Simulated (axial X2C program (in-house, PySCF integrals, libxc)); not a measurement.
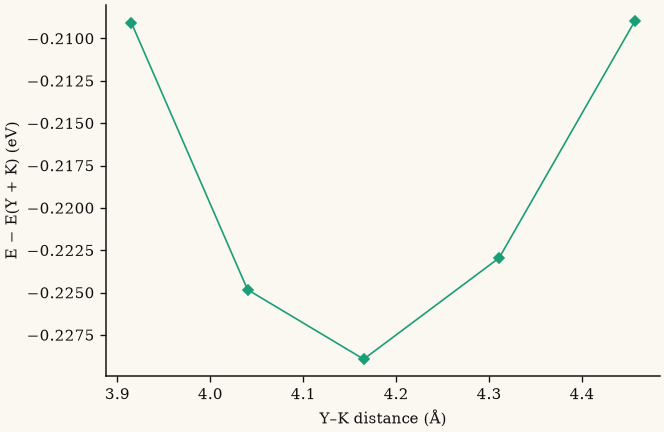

Energy at 5 bond lengths, for one set of occupations held fixed; the line joins the points. A polynomial of degree 3 through 5 points gives rₑ = 4.155 Å, ωₑ = 75.04 cm⁻¹ and Bₑ = 0.03604 cm⁻¹. The minimum lies 0.23 eV below Y + K, each computed as one determinant at the same level.

# Relativistic diatomic calculation for YK

YK, single determinant with M_S = 1 and |Λ| = 2 (not the lowest found). Computed at this level: PBE0, spin-free X2C-1e, Y dyall-cv3z, K dyall-cv3z (cores contracted) (axial X2C program (in-house, PySCF integrals, libxc)).

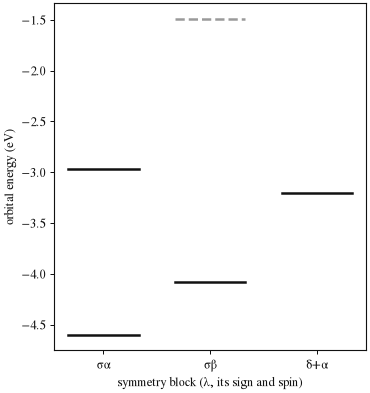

Orbital energies near the frontier at 4.17 Å, filled (solid) and empty (dashed); a label such as π−α means λ = −1 and α spin. The highest filled orbital (σα; 44 % K s, 25 % Y p) lies at −2.97 eV, the lowest empty one (σβ; 45 % Y p, 43 % K s) at −1.49 eV.

These pictures come from the run below.

### The input
```
{"zs": [39, 19], "q": 0, "bas": ["dyall-cv3z", "dyall-cv3z"], "levels": ["PBE0", "HF", "PW91"], "cc": true, "r0": 3.59, "thr": -1.0, "nmax": 90, "npts": 10, "nst": 2, "ntry": 6}
```

The line is the task of a batch: nuclear charges, charge, bases, the levels to run, a first guess of the distance and further settings. This report covers PBE0 without spin-orbit coupling. The log is that of the reference distance 4.165 Å, started from orbitals converged before.

Launched within a batch (the task file carries these settings):
```bash
python <driver script> task.json out
```

### Log
```
spin-free X2C-1e  PBE0
basis functions 259  fitting functions 1102  grid points 5810
iter        total energy     max residual
   1      -3986.716407553     1.11e-05
   2      -3986.716407570     5.76e-06
   3      -3986.716407576     5.24e-06
   4      -3986.716407587     3.28e-06
   5      -3986.716407589     4.48e-07
converged
one-electron -5692.57351334  Coulomb 1755.31613707  exact exchange -35.32175990  xc functional -108.28380523  nuclear repulsion 94.14653380
```

### The points of the curve

```tsv
R (Å)	E (hartree)	dipole (D; origin at the first atom, positive when the second is positive)	highest filled (eV)	lowest empty (eV)
3.915	−3986.715678	2.87	−2.94	−1.45
4.040	−3986.716257	2.89	−2.96	−1.47
4.165	−3986.716408	2.89	−2.97	−1.49
4.311	−3986.716188	2.88	−2.99	−1.51
4.457	−3986.715675	2.85	−3.00	−1.53
```

### Summary

| quantity | value |
| --- | --- |
| outcome | converged |
| bond length rₑ | 4.155 Å |
| ωₑ | 75.04 cm⁻¹ |
| energy at the minimum | −3986.71641 hartree |
| depth below the fragments | 0.23 eV |
| largest ⟨S²⟩ along the curve | 2.06 |
| hardware | 1 thread of Arm Neoverse V2, 24 GiB of memory available, shared host |
| wall time | 4 s |

### Remarks

To bear in mind: 5 of the 10 points asked for were kept.
